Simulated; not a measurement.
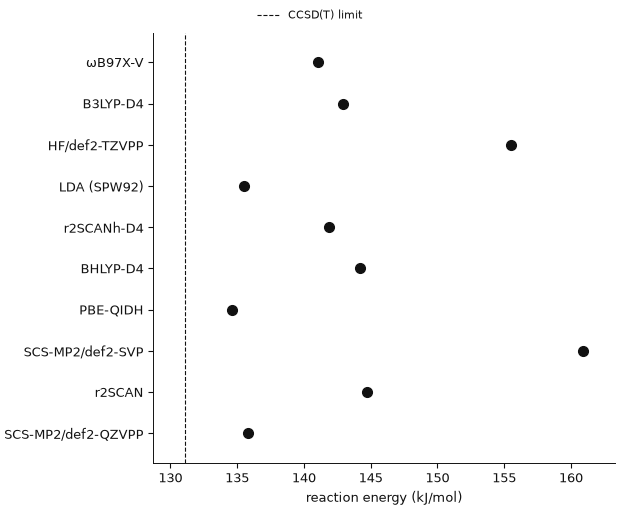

Electronic reaction energy of BGeH₃ClF (F[B](Cl)[GeH3]) + CH₄ (C) → CH₆BClGe (C[B](Cl)[GeH3]) + HF (F) (SMILES in brackets) at several levels (functionals in def2-TZVPP unless a basis is named), isolated molecules at PBE0-D4 triple-zeta geometries, minima by their frequencies, no zero-point or thermal terms. The line is frozen-core CCSD(T) at the basis limit (MP2 extrapolated from triple and quadruple zeta, plus CCSD(T) less MP2 in a smaller set). PBE-QIDH holds a correlation term that converges slowly with the basis, so part of the distance to the limit is basis error. No dispersion term is added to PBE-QIDH and r2SCAN. The distance of SCS-MP2/def2-SVP and SCS-MP2/def2-QZVPP to the limit includes basis error. The limit lies 5.1 kJ/mol from CCSD(T)/def2-TZVPP, so the line itself is uncertain by a part of that.

What do zero-point energy and temperature add?

Zero-point change −4.9 kJ/mol; at 298.15 K and 1 bar the CCSD(T) limit plus thermal terms gives an enthalpy of reaction of 128.1 and a free energy of 123.3 kJ/mol (harmonic PBE0-D4 modes, ideal gas).

Which level comes closest to the line (CCSD(T) limit), and which misses most?

Closest PBE-QIDH (134.6 kJ/mol), against 131.1 kJ/mol; farthest SCS-MP2/def2-SVP (160.9 kJ/mol).

Known limits of this run: no scalar relativity up to krypton; outer-core shells are correlated without core-valence functions, which makes the correlated values less sure.
